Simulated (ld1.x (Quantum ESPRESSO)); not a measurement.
Input of ld1.x (Quantum ESPRESSO) 7.5:

```
 &input
   title='La', zed=57., rel=1, dft='WC', iswitch=3,
   config='[Xe] 4f0 5d1 6s2 6p0',
   nld=4, rlderiv=3.40, eminld=-5.0, emaxld=5.0, deld=0.02
 /
 &inputp
   pseudotype=2, tm=.true., lloc=2,
   nlcc=.false.,
   file_pseudopw='La.UPF', file_wfcaegen='ae.wfc', file_wfcncgen='nc.wfc', file_beta='beta', file_chi='chi'
 /
4
5S  1  0   2.00   0.00  2.70  2.70  0.0
5P  2  1   6.00   0.00  1.80  1.80  0.0
4F  4  3   0.00   0.00  1.55  1.55  0.0
5D  3  2   1.00   0.00  3.15  3.15  0.0
 &test
   configts(1)='4f0 5s2 5p6 5d1 6s2 6p0'
 /
```

Command:
```bash
ld1.x < La.in > La.out
```

Functional and relativity: Wu–Cohen, scalar-relativistic.

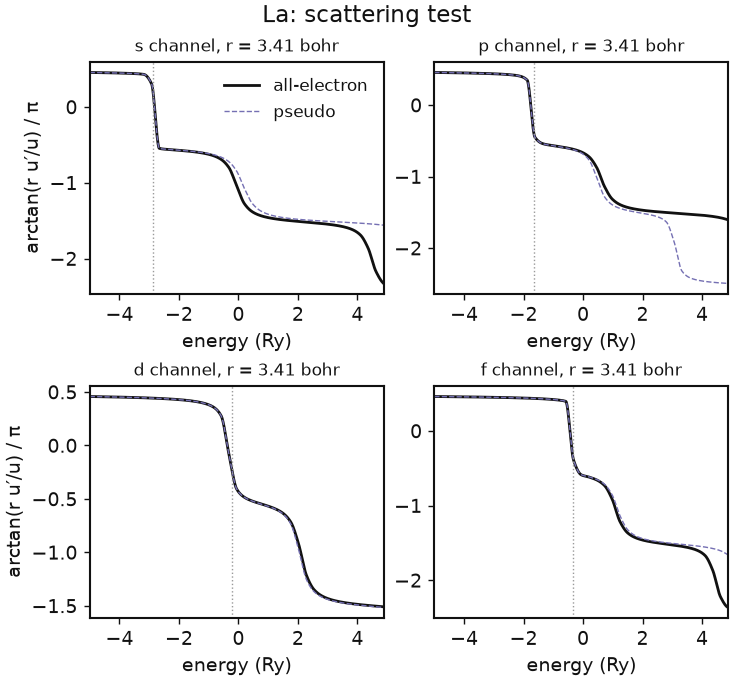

Unwrapped phase arctan(r u′/u) in units of π against energy, all-electron (solid) and pseudo (dashed); the pseudo phase is matched to the all-electron one at the reference energy. Here u = r R(r). A near-vertical step is a level narrower than the spacing of the points behind the curves. The dotted line marks the reference energy of the channel.

Q: Give the range of good agreement (0.05 rad in phase) for each channel.

A: s: up to about -0.8 Ry; p: up to about -0.0 Ry; d: up to about 1.7 Ry; f: up to about 0.7 Ry.

Q: What does the plot say about ghosts?

A: Going away from the reference energies, the phases part by more than π/2 in: s at about 4.5 Ry (above its reference energy, pseudo phase higher); p at about 3.1 Ry (above its reference energy, pseudo phase lower); f at about 4.5 Ry (above its reference energy, pseudo phase higher). Such a step is either a state that only one of the two atoms has or an ordinary level shifted in energy. The separate test gives: no ghost state below the valence levels in the s, p, f, d channels.

The potential isn't sound: the pseudo-atom misses its own reference levels by up to 0.53 eV.

Time and hardware: the run behind this needed 3.7 s on one thread (processor not recorded).
